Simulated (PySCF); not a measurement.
# H10N6Si4: what the fields show

```csv
atom,x (Å),y (Å),z (Å)
Si,-0.4081,0.8946,1.4796
H,-0.6857,1.6102,2.7552
N,-1.8483,0.2979,0.6878
Si,-1.5281,-0.5992,-0.7950
H,-2.8003,-1.1107,-1.3729
N,-0.4190,-1.9138,-0.4499
Si,1.0590,-1.3933,0.3315
H,1.9548,-2.5414,0.6409
N,0.6262,-0.5051,1.7820
N,1.8012,-0.2596,-0.7837
Si,0.8210,1.1404,-1.1702
H,1.5160,2.0577,-2.1136
N,0.3913,1.9469,0.3216
N,-0.6779,0.5205,-1.8317
H,-2.4963,-0.1512,1.3337
H,-0.8599,-2.7483,-0.0687
H,1.4087,-0.3290,2.4111
H,2.2003,-0.7093,-1.6079
H,1.1047,2.5516,0.7239
H,-1.2974,1.2552,-2.1742
```

Geometry: PBE0-D3(BJ)/def2-SVP.

All numbers below come from PBE0/def2-SVPD, SCF density, gas phase (PySCF 2.14.0).

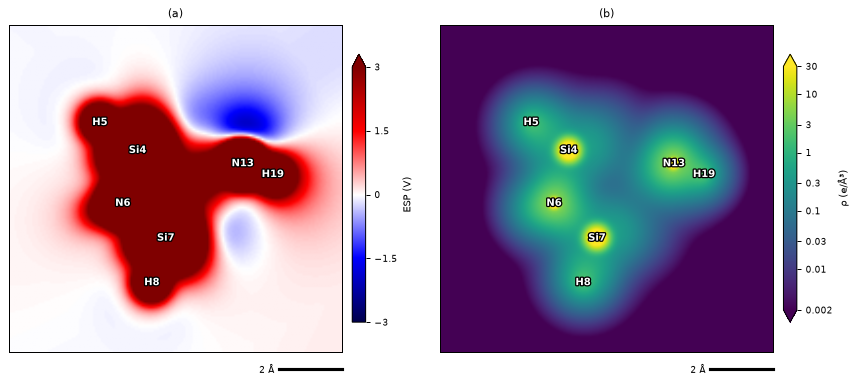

Figure 1. (a) molecular electrostatic potential; (b) electron density on the plane of atoms N6, Si7 and H8.

**Describe what can be read from this map.**

The plane passes through Si, H and N nuclei.
Si–N (1.75 Å): ρ at the midpoint is about 1 e/Å³.
N–H (1.02 Å): the density is about 2.7 e/Å³ at the midpoint.
Si–H (1.49 Å): ρ is about 0.79 e/Å³ halfway.
In this plane, outside the dense part of the molecule, the potential is most negative (−1.9 V) near N6 and N13.

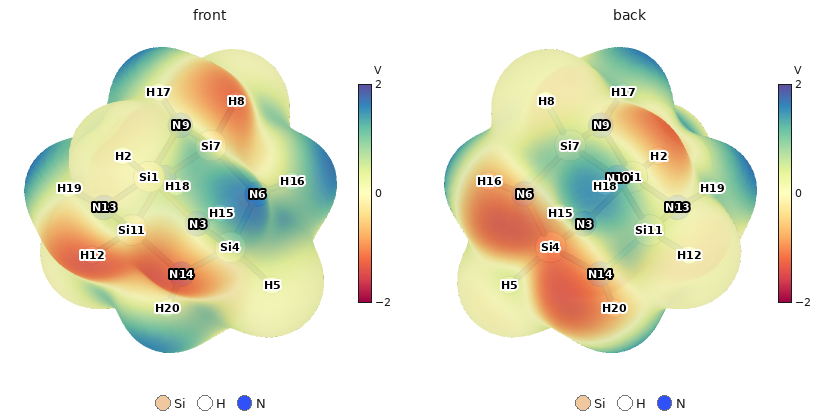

Figure 2. The molecular electrostatic potential painted on the density surface at 0.002 e/bohr³, seen from the front and from behind; red is negative and blue positive.

**Which sites attract a positive test charge, and which a negative one?**

A positive charge is drawn to the negative regions and a negative charge to the positive ones. The most negative region (about −1.4 V) lies over N3, N6, N13 and N14, the most positive (about +1.7 V) over H15, H16, H17 and H19.

Time and hardware: the TDDFT PBE0/def2-SVPD run behind this (20 atoms in its input) took 5.1 min of wall time on 2 threads of AMD EPYC 7R43, with a peak memory of 2.3 GiB. The host was shared with other jobs, which can slow a run.
